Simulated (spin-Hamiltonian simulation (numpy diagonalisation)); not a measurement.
# Cr³⁺: resonance fields against angle

Each point is a computed resonance of Cr³⁺ at 9.5 GHz for one direction of the field in the zx plane; larger points absorb more strongly. Spin S = 3/2; g = 1.9768, 1.9777 and 1.9763 along x, y and z; D = 5180 MHz; E = 570 MHz. Nuclei are left out.

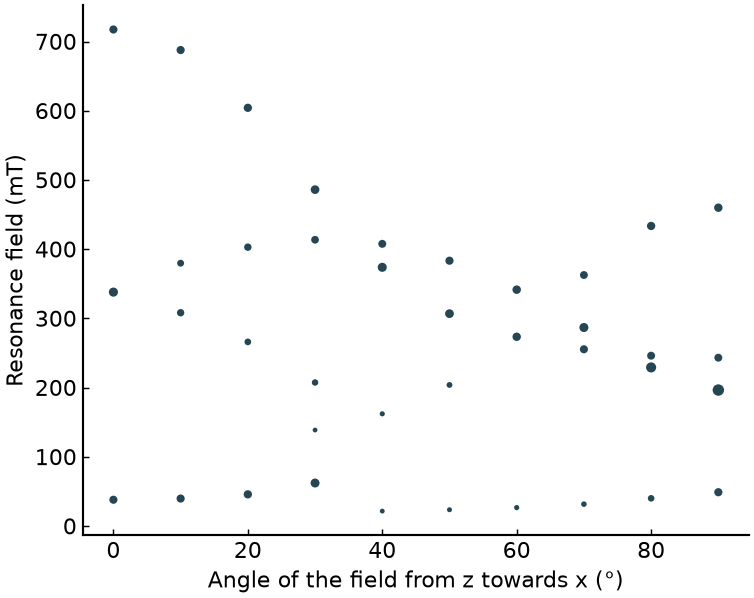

A spin of 3/2 has three allowed transitions in a strong field; where the zero-field splitting mixes the levels, further weak ones appear. With the field along z the lines run from 38.1 to 717.5 mT.
